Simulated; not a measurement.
# TcSe₂: electron bands

A single layer of TcSe₂ with a hexagonal cell, 3.1 Å from its lowest to its highest nuclei; a = 3.375 Å in the plane. The bands below were calculated with the PBEsol functional (a plane-wave cutoff of 500 eV and 12 × 12 × 1 k-points). Dots are the computed points. Zero is the Fermi level.

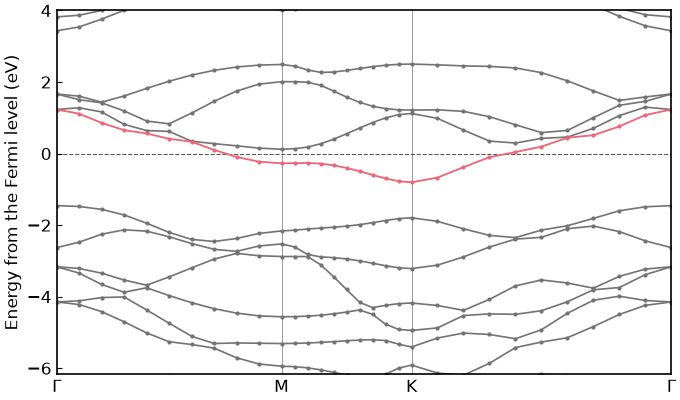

There is no gap: one band passes through the Fermi level on the path. It runs from −0.80 eV at K to 1.23 eV at Γ. Spin–orbit coupling isn't included.

The run (SCF and bands, PBEsol, TcSe2, 3 atoms, k-mesh 12×12×1, cutoff 500 eV) took 34 s on 4 threads of Arm Neoverse V1, shared host.
